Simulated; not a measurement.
## Electronic structure of BFH$_{4}$ in real space

Input

```
crystal:
  periodic: [false, false, false]
  atoms:
    - {symbol: B, position_ang: [-0.318307, 0.091783, -0.230079]}
    - {symbol: H, position_ang: [0.520469, 0.907426, 0.337148]}
    - {symbol: H, position_ang: [-0.169008, 0.097906, -1.409586]}
    - {symbol: H, position_ang: [-1.382846, 0.160837, 0.294853]}
    - {symbol: H, position_ang: [0.835801, -0.097085, 0.598821]}
    - {symbol: F, position_ang: [0.513892, -1.160867, 0.408843]}
basis:
  gaussian: {orbitals: def2-TZVPP}
hamiltonian: {xc: pbe0, dispersion: d4}
output: {orbitals: {seedname: orbitals}}
```

Command:

```sh
dft run in.yaml --threads 2 --pin off --events-out ev --progress --plain --max-ram 4352MiB
```

A transition-state structure; geometry: PBE0-D4/def2-TZVP.

Level of theory: RKS PBE0-D4/def2-TZVPP.

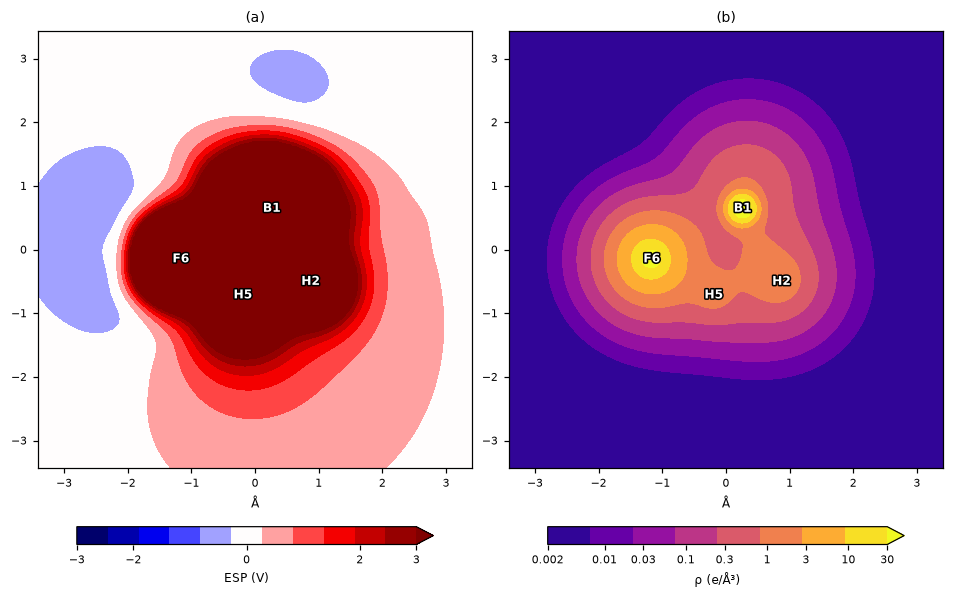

Figure 1. (a) molecular electrostatic potential; (b) total electron density on the plane of atoms B1, H5 and F6.

### What does the map show?

- The plane passes through B, H and F nuclei.
- F6···H5 (1.13 Å): the density falls to about 1.3 e/Å³ on the way.
- In this plane, outside the dense part of the molecule, the potential is most negative (−0.5 V) near F6.

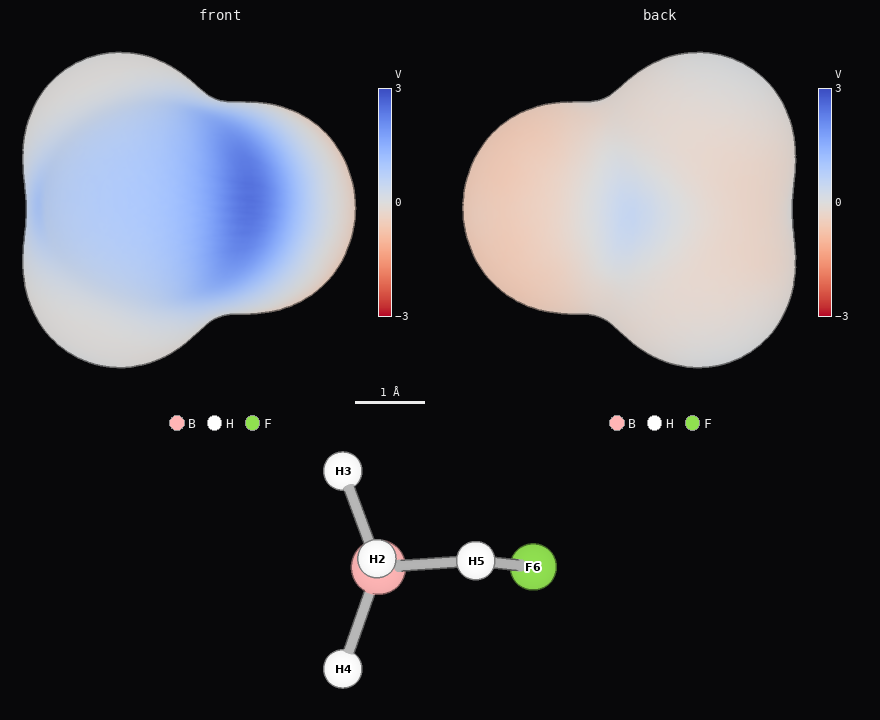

Figure 2. The molecular electrostatic potential painted on the density surface at 0.002 e/bohr³, seen from the front and from behind; red is negative and blue positive. The bare structure is drawn below in the same view.

### Describe the electrostatic potential map.

The most negative region (about −0.6 V) lies over F6, the most positive (about +2.4 V) over H5.

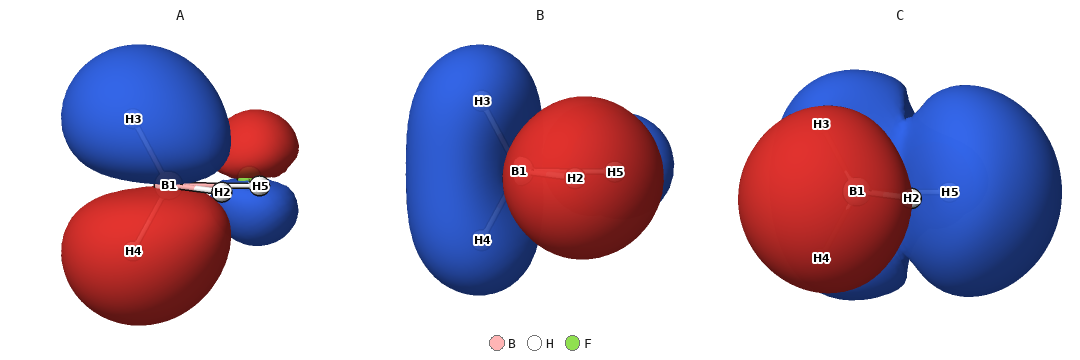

Figure 3. Three frontier orbitals at ±0.08 Å⁻³ᐟ² (red and blue are the two phases), in no order.

### Which picture is the HOMO−1, the HOMO and the LUMO?

B is the HOMO−1 (−10.00 eV). By Hirshfeld shares it lies mainly on B1 (about 30 %), H2 (about 25 %), F6 (about 25 %), H3 (about 10 %), H4 (about 10 %) and H5 (about 5 %). A is the HOMO (−9.62 eV). By Hirshfeld shares it lies mainly on B1 (about 35 %), H3 (about 25 %), H4 (about 25 %) and F6 (about 15 %). C is the LUMO (−0.31 eV). By Hirshfeld shares it lies mainly on B1 (about 45 %), H5 (about 15 %), F6 (about 15 %), H2 (about 10 %), H4 (about 5 %) and H3 (about 5 %).

### What is the HOMO–LUMO gap?

9.31 eV between the orbital energies.

Time and hardware: the PBE0-D4/def2-TZVPP run behind this (6 atoms in its input) took 0.7 s of wall time on 2 threads of Intel Xeon at 2.6 GHz. The host was shared with other jobs. The program was a development build.
